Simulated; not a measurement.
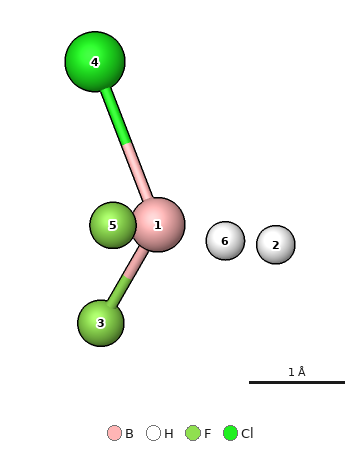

**Figure 1.** The starting structure (ball-and-stick view, seen at a tilt; atoms are numbered from 1 in the order of the input). Bond lengths as drawn: B–Cl 1.86 Å and B–F 1.32 Å.

**Geometry relaxation of BH$_{2}$ClF$_{2}$**

BH$_{2}$ClF$_{2}$, computed with RKS B3LYP-D4/cc-pVDZ.

The input holds or restrains some coordinates. It belongs to a series of runs on one base structure; here: pulled along the bonds that form and break, towards end B. Figures and captions count atoms from 1; the log counts them from 0 in places.

Input
```yaml
crystal:
  periodic: [false, false, false]
  atoms:
    - { symbol: B, position_ang: [0.0, 0.0, 0.0] }
    - { symbol: H, position_ang: [0.0, 0.0, 1.54] }
    - { symbol: F, position_ang: [1.1431, 0.0, -0.66] }
    - { symbol: Cl, position_ang: [-1.6108, 0.0, -0.93] }
    - { symbol: F, position_ang: [-0.2075, -1.5233, 0.5108] }
    - { symbol: H, position_ang: [-0.1171, -0.8596, 1.4996] }
basis:
  gaussian: { orbitals: cc-pVDZ }
hamiltonian:
  xc: b3lyp
  dispersion: d4
relax:
  f_tol: 0.15
  max_steps: 25
  restrain:
    - { distance: [0, 4], at: 1.32, k: 30.0 }
    - { distance: [5, 1], at: 0.66, k: 30.0 }
    - { distance: [0, 1], at: 2.39, k: 30.0 }
    - { distance: [5, 4], at: 2.12, k: 30.0 }
output:
  orbitals: {}
```

Machine: 1 thread of Arm Neoverse V1, 24 GiB of memory available, shared host.

Launched with:
```bash
dft run input.yaml --threads 1 --pin off --max-ram 2048MiB --backend cpu --events-out ev --progress --plain --runs-dir out
```

The program's output
```
The last accepted step is kept in [file] (removed where the run ends without a failure and the disk answers)
Engine: dft, aarch64-unknown-linux-gnu
Functional definition: B3LYP
  parameter a0 = 0.2
  parameter ax = 0.72
  parameter ac = 0.81
  exchange = (1 - a0 - ax)*slater_x + ax*b88_x + a0*exact_x
  correlation = (1 - ac)*vwn_rpa_c + ac*lyp_c
738 factors; integrals over basis functions are off by at most 4.6e-4 eV
mean field evaluation 1: about -18664.1145 eV, gradient 3.6e1 eV
mean field evaluation 2: about -18659.9957 eV, gradient 6.3e1 eV
mean field evaluation 4: about -18666.1368 eV, gradient 2.1e0 eV
mean field evaluation 8: about -18666.1840 eV, gradient 6.1e-2 eV
mean field -18666.18404296 eV, -685.9696111847 hartree, gradient 3.0e-5 eV, S^2 0.000000; 0 other end points of the search recorded, 0 dependent functions left out
the calculation of the forces begins
reference -18666.18423695 eV, -685.9696183139 hartree; 21, 21 occupied and 49, 49 virtual orbitals, 738 factors
relax step   1: F+E_penalty+E_count = -18666.33188624 eV  Δ(F+E_penalty+E_count) = +0.000e0 eV  max|allowed force component| = 3.749e0 eV/Å  E_restraint = 25.69280942 eV  max|allowed force component, restraints' pulls added| = 2.595e1 eV/Å  Δτ_max = 0.0000 Å  (26 SCF iters, accepted)
  distance B 0 - F 4 = 1.6200 Å
  distance H 5 - H 1 = 0.8685 Å
  distance B 0 - H 1 = 1.5400 Å
  distance H 5 - F 4 = 1.1943 Å
these checks for a lower state are left out or cut short: starts, cluster_reference, orbital_swaps, neighbouring_geometries, increment
738 factors; integrals over basis functions are off by at most 1.0e-3 eV
mean field evaluation 16: about -18665.5203 eV, gradient 1.7e1 eV
mean field -18667.07839368 eV, -686.0024779677 hartree, gradient 1.9e-5 eV, S^2 0.000000; 0 other end points of the search recorded, 0 dependent functions left out
the calculation of the forces begins
reference -18667.07858879 eV, -686.0024851378 hartree; 21, 21 occupied and 49, 49 virtual orbitals, 738 factors
relax step   2: F+E_penalty+E_count = -18667.23175154 eV  Δ(F+E_penalty+E_count) = -8.999e-1 eV  max|allowed force component| = 5.868e0 eV/Å  E_restraint = 11.02046873 eV  max|allowed force component, restraints' pulls added| = 1.913e1 eV/Å  Δτ_max = 0.1972 Å  (34 SCF iters, accepted)
  distance B 0 - F 4 = 1.5439 Å
  distance H 5 - H 1 = 0.7909 Å
  distance B 0 - H 1 = 1.8725 Å
  distance H 5 - F 4 = 1.4879 Å
these checks for a lower state are left out or cut short: starts, cluster_reference, orbital_swaps, neighbouring_geometries, increment
738 factors; integrals over basis functions are off by at most 8.5e-4 eV
mean field -18668.37474988 eV, -686.0501181794 hartree, gradient 1.0e-5 eV, S^2 0.000000; 0 other end points of the search recorded, 0 dependent functions left out
the calculation of the forces begins
reference -18668.37494068 eV, -686.0501251910 hartree; 21, 21 occupied and 49, 49 virtual orbitals, 738 factors
relax step   3: F+E_penalty+E_count = -18668.52570961 eV  Δ(F+E_penalty+E_count) = -1.294e0 eV  max|allowed force component| = 4.611e0 eV/Å  E_restraint = 2.60200238 eV  max|allowed force component, restraints' pulls added| = 9.363e0 eV/Å  Δτ_max = 0.1950 Å  (34 SCF iters, accepted)
  distance B 0 - F 4 = 1.4090 Å
  distance H 5 - H 1 = 0.7001 Å
  distance B 0 - H 1 = 2.1427 Å
  distance H 5 - F 4 = 1.7994 Å
these checks for a lower state are left out or cut short: starts, cluster_reference, orbital_swaps, neighbouring_geometries, increment
738 factors; integrals over basis functions are off by at most 6.9e-4 eV
mean field evaluation 32: about -18668.4614 eV, gradient 1.4e1 eV
mean field -18669.21229487 eV, -686.0808973897 hartree, gradient 1.0e-5 eV, S^2 0.000000; 0 other end points of the search recorded, 0 dependent functions left out
the calculation of the forces begins
reference -18669.21248592 eV, -686.0809044108 hartree; 21, 21 occupied and 49, 49 virtual orbitals, 738 factors
relax step   4: F+E_penalty+E_count = -18669.36095141 eV  Δ(F+E_penalty+E_count) = -8.352e-1 eV  max|allowed force component| = 2.214e0 eV/Å  E_restraint = 0.14265570 eV  max|allowed force component, restraints' pulls added| = 2.928e0 eV/Å  Δτ_max = 0.1947 Å  (35 SCF iters, accepted)
  distance B 0 - F 4 = 1.3087 Å
  distance H 5 - H 1 = 0.7093 Å
  distance B 0 - H 1 = 2.3696 Å
  distance H 5 - F 4 = 2.0392 Å
these checks for a lower state are left out or cut short: starts, cluster_reference, orbital_swaps, neighbouring_geometries, increment
738 factors; integrals over basis functions are off by at most 5.1e-4 eV
mean field -18669.28588616 eV, -686.0836018200 hartree, gradient 1.1e-5 eV, S^2 0.000000; 0 other end points of the search recorded, 0 dependent functions left out
the calculation of the forces begins
reference -18669.28608198 eV, -686.0836090161 hartree; 21, 21 occupied and 49, 49 virtual orbitals, 738 factors
relax step   5: F+E_penalty+E_count = -18669.43541573 eV  Δ(F+E_penalty+E_count) = -7.446e-2 eV  max|allowed force component| = 2.305e0 eV/Å  E_restraint = 0.16966001 eV  max|allowed force component, restraints' pulls added| = 3.961e0 eV/Å  Δτ_max = 0.1948 Å  (34 SCF iters, accepted)
  distance B 0 - F 4 = 1.3709 Å
  distance H 5 - H 1 = 0.7462 Å
  distance B 0 - H 1 = 2.4230 Å
  distance H 5 - F 4 = 2.1342 Å
these checks for a lower state are left out or cut short: starts, cluster_reference, orbital_swaps, neighbouring_geometries, increment
738 factors; integrals over basis functions are off by at most 8.1e-4 eV
mean field -18669.49869303 eV, -686.0914223283 hartree, gradient 9.9e-6 eV, S^2 0.000000; 0 other end points of the search recorded, 0 dependent functions left out
the calculation of the forces begins
reference -18669.49888844 eV, -686.0914295093 hartree; 21, 21 occupied and 49, 49 virtual orbitals, 738 factors
relax step   6: F+E_penalty+E_count = -18669.64809469 eV  Δ(F+E_penalty+E_count) = -2.127e-1 eV  max|allowed force component| = 1.667e0 eV/Å  E_restraint = 0.05403943 eV  max|allowed force component, restraints' pulls added| = 4.751e-1 eV/Å  Δτ_max = 0.1560 Å  (35 SCF iters, accepted)
  distance B 0 - F 4 = 1.3249 Å
  distance H 5 - H 1 = 0.7189 Å
  distance B 0 - H 1 = 2.3974 Å
  distance H 5 - F 4 = 2.1274 Å
these checks for a lower state are left out or cut short: starts, cluster_reference, orbital_swaps, neighbouring_geometries, increment
738 factors; integrals over basis functions are off by at most 7.8e-4 eV
mean field -18669.51509740 eV, -686.0920251778 hartree, gradient 9.4e-6 eV, S^2 0.000000; 0 other end points of the search recorded, 0 dependent functions left out
the calculation of the forces begins
reference -18669.51529144 eV, -686.0920323085 hartree; 21, 21 occupied and 49, 49 virtual orbitals, 738 factors
relax step   7: F+E_penalty+E_count = -18669.66438230 eV  Δ(F+E_penalty+E_count) = -1.629e-2 eV  max|allowed force component| = 1.766e0 eV/Å  E_restraint = 0.05242227 eV  max|allowed force component, restraints' pulls added| = 1.083e-1 eV/Å  Δτ_max = 0.0710 Å  (29 SCF iters, accepted)
  distance B 0 - F 4 = 1.3242 Å
  distance H 5 - H 1 = 0.7176 Å
  distance B 0 - H 1 = 2.3967 Å
  distance H 5 - F 4 = 2.1308 Å
738 factors; integrals over basis functions are off by at most 7.8e-4 eV
mean field evaluation 64: about -18669.5151 eV, gradient 9.4e-6 eV
```

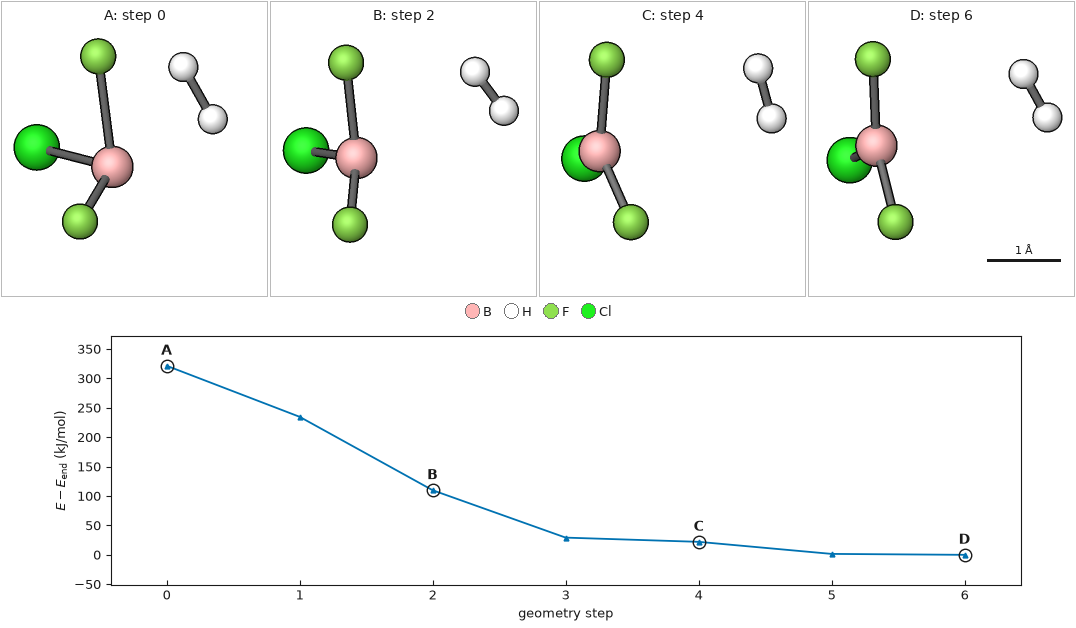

**Figure 2.** Frames of the restrained relaxation (ball-and-stick view, seen at a tilt) above the curves, on which the letters mark them (the first geometry is step 0 here and step 1 in the log).

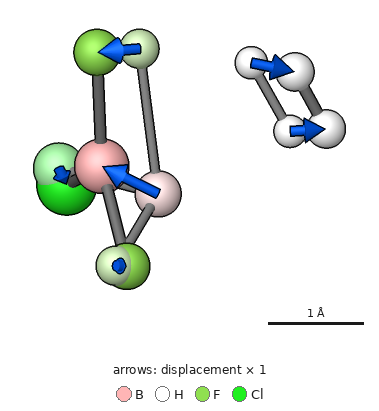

**Figure 3.** Start (faint) and end (solid) with the displacements as blue arrows, at true length (ball-and-stick view, seen at a tilt). The two geometries are laid on each other by the best rigid fit. The atom that moves furthest after the best rigid fit is B1 (0.67 Å). Largest moves by element: B 0.67 Å, F 0.48 Å, H 0.48 Å, Cl 0.21 Å. Among the contacts that change: B1–F5 1.620 → 1.324 Å, H2–H6 0.868 → 0.718 Å, B1–Cl4 1.860 → 1.760 Å, B1–F3 1.320 → 1.325 Å. Among the angles that change: Cl4–B1–F5 92.7° → 120.6°, F3–B1–F5 105.6° → 118.9°. The energy falls by 321.5 kJ/mol in 6 geometry steps. Largest force component: 3.7 eV/Å at the start, 1.8 eV/Å at the end. (Atoms are counted from 1 in the order of the input.)

```
mean field -18669.51509740 eV, -686.0920251778 hartree, gradient 9.4e-6 eV, S^2 0.000000; 1 other end points of the search recorded, 0 dependent functions left out
the calculation of the forces begins
reference -18669.51529144 eV, -686.0920323085 hartree; 21, 21 occupied and 49, 49 virtual orbitals, 738 factors
Total energy: -18669.66457634 eV, -686.0975184273 hartree
Atom 0 at    -0.093278    -0.521669    -0.404172 Å, force     0.025989     0.077113    -0.249457 eV/Å
Atom 1 at     0.012731     0.131923     1.899231 Å, force     0.232003     1.765662     0.257853 eV/Å
Atom 2 at     1.058103     0.114217    -0.560100 Å, force    -0.070015     0.018732    -0.024395 eV/Å
Atom 3 at    -1.600554     0.222358    -0.925337 Å, force     0.108291    -0.049337     0.055621 eV/Å
Atom 4 at    -0.083472    -1.751716     0.086177 Å, force    -0.055008    -0.284180    -0.244676 eV/Å
Atom 5 at    -0.085831    -0.578012     1.864601 Å, force    -0.241260    -1.527990     0.205054 eV/Å
Dipole moment:    -0.020504     0.010388     0.054601 e Å
```

Trajectory as extended XYZ (Å, eV, eV/Å), 7 frames, from step=1 to step=7
```
6
Properties=species:S:1:pos:R:3:forces:R:3 step=1 energy=-18666.33189
B     0.0000    0.0000    0.0000   -2.0341  -3.5921  -0.0589
H     0.0000    0.0000    1.5400    0.4795   3.7487  -0.0740
F     1.1431    0.0000   -0.6600    0.1907   1.1691   0.5114
Cl   -1.6108    0.0000   -0.9300    0.9605   1.5893   0.5853
F    -0.2075   -1.5233    0.5108    0.5652  -1.7746  -0.1179
H    -0.1171   -0.8596    1.4996   -0.1618  -1.1405  -0.8459
6
Properties=species:S:1:pos:R:3:forces:R:3 step=2 energy=-18667.23175
B    -0.0268   -0.1143   -0.1312   -1.7429  -5.8685  -0.7536
H     0.0005    0.0165    1.7365    0.1539   1.3080   0.6122
F     1.1614    0.0148   -0.6746    0.0145   1.4318   0.6114
Cl   -1.6250    0.0234   -0.9473    0.5885   1.7681   0.3307
F    -0.1991   -1.5659    0.3658    0.9128   0.7940  -1.0939
H    -0.1033   -0.7575    1.6112    0.0732   0.5666   0.2932
6
Properties=species:S:1:pos:R:3:forces:R:3 step=3 energy=-18668.52571
B    -0.0527   -0.2623   -0.2555   -0.5770  -4.6105  -1.0750
H     0.0043    0.0292    1.8665    0.4153   3.0162   0.9340
F     1.1645    0.0373   -0.6664   -0.3063   1.1878   0.5147
Cl   -1.6279    0.0516   -0.9484   -0.2172   1.8057  -0.1763
F    -0.1870   -1.5843    0.2132    1.0033   0.7584  -0.2570
H    -0.0934   -0.6543    1.7509   -0.3181  -2.1575   0.0597
6
Properties=species:S:1:pos:R:3:forces:R:3 step=4 energy=-18669.36095
B    -0.0679   -0.4112   -0.3801    0.2858  -0.4801  -1.1854
H     0.0131    0.0826    1.9361    0.3311   2.2136   0.4164
F     1.1524    0.0713   -0.6417   -0.9708   0.4075   0.2479
Cl   -1.6408    0.1120   -0.9507    0.0777   1.1134  -0.1846
F    -0.1544   -1.6209    0.1115    0.5793  -1.4188   0.5517
H    -0.0947   -0.6166    1.8852   -0.3031  -1.8355   0.1540
6
Properties=species:S:1:pos:R:3:forces:R:3 step=5 energy=-18669.43542
B    -0.0444   -0.5332   -0.5301   -2.3049  -1.4596   2.2664
H     0.0156    0.1224    1.8018    0.0819   0.5775   0.2583
F     1.0592    0.1251   -0.5194    1.4074   0.7189  -0.7471
Cl   -1.6215    0.2324   -0.8716    0.6975  -0.2997  -0.4236
F    -0.0877   -1.7310    0.1354    0.1936   0.7157  -1.6478
H    -0.1135   -0.5986    1.9443   -0.0755  -0.2528   0.2938
6
Properties=species:S:1:pos:R:3:forces:R:3 step=6 energy=-18669.64810
B    -0.1047   -0.5407   -0.3864    0.2061   0.5383  -0.3746
H     0.0293    0.1482    1.9060    0.1834   1.6672   0.3573
F     1.0461    0.1318   -0.4924   -0.4751  -0.3850  -0.0066
Cl   -1.6046    0.2217   -0.9406    0.2960  -0.2132   0.1440
F    -0.1035   -1.7852    0.0681    0.0084  -0.1272  -0.2648
H    -0.0548   -0.5587    1.8057   -0.2186  -1.4801   0.1448
6
Properties=species:S:1:pos:R:3:forces:R:3 step=7 energy=-18669.66438
B    -0.0933   -0.5217   -0.4042    0.0260   0.0771  -0.2495
H     0.0127    0.1319    1.8992    0.2320   1.7657   0.2579
F     1.0581    0.1142   -0.5601   -0.0700   0.0187  -0.0244
Cl   -1.6006    0.2224   -0.9253    0.1083  -0.0493   0.0556
F    -0.0835   -1.7517    0.0862   -0.0550  -0.2842  -0.2447
H    -0.0858   -0.5780    1.8646   -0.2413  -1.5280   0.2051
```

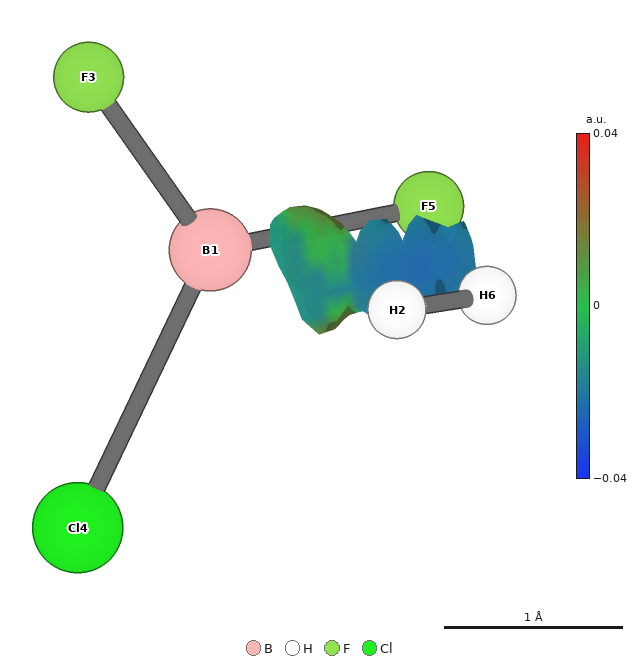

**Figure 4.** Non-covalent interaction (NCI) plot: the surface where the reduced density gradient is 0.4, for densities under 0.05 a.u., coloured by sign(λ₂)ρ; seen at an oblique angle.

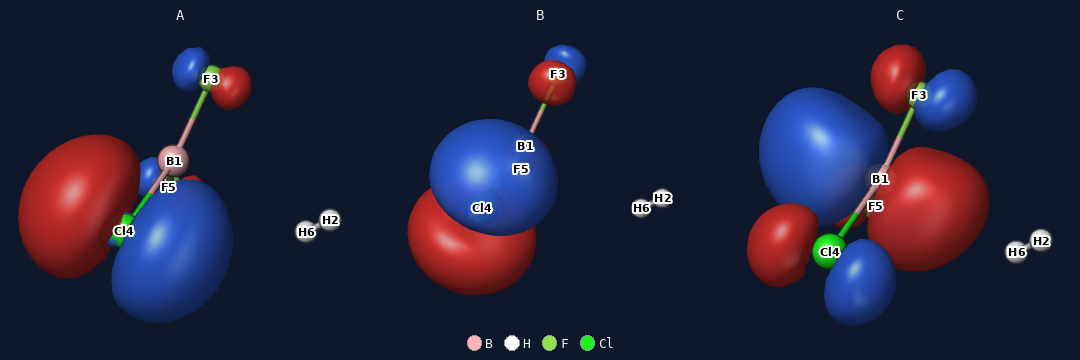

**Figure 5.** Three frontier orbitals at ±0.15 Å⁻³ᐟ² (red and blue are the two phases). A is the HOMO−1 (−9.71 eV). B is the HOMO (−9.35 eV). C is the LUMO (−0.16 eV). It lies mainly on B1 (50 %), Cl4 (20 %), F3 (15 %) and F5 (10 %). The HOMO–LUMO gap is 9.19 eV between the orbital energies.

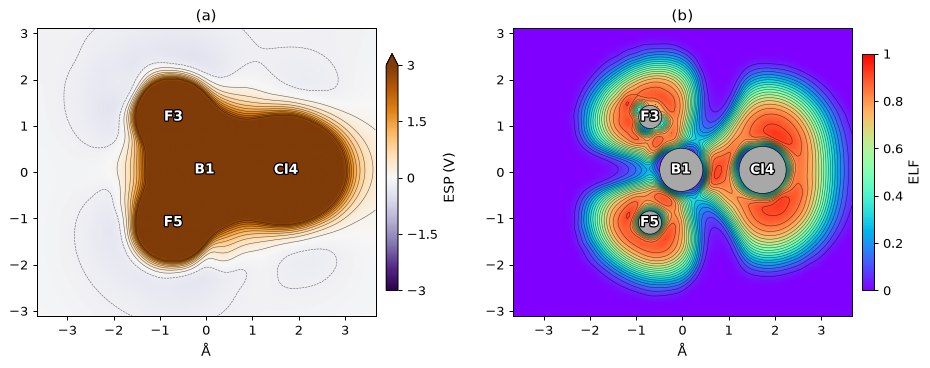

**Figure 6.** (a) molecular electrostatic potential; (b) electron localisation function on the plane of atoms F3, B1 and F5. Grey discs, where drawn, cover atomic cores. B–F (1.32 Å): the ELF peaks at about 0.90 between the atoms, which marks a shared but strongly polarised pair. B–Cl (1.76 Å): the ELF peaks at about 0.90 between the atoms (a polar covalent bond).

Summary

```csv
quantity,value
outcome,converged under the restraints of the input
total energy,−18669.6646 eV
mean-field energy,−18669.5153 eV
"largest force (length of the vector) at the end, held atoms and coordinates included",1.799 eV/Å
wall time,20 s
peak memory,0.14 GiB
```
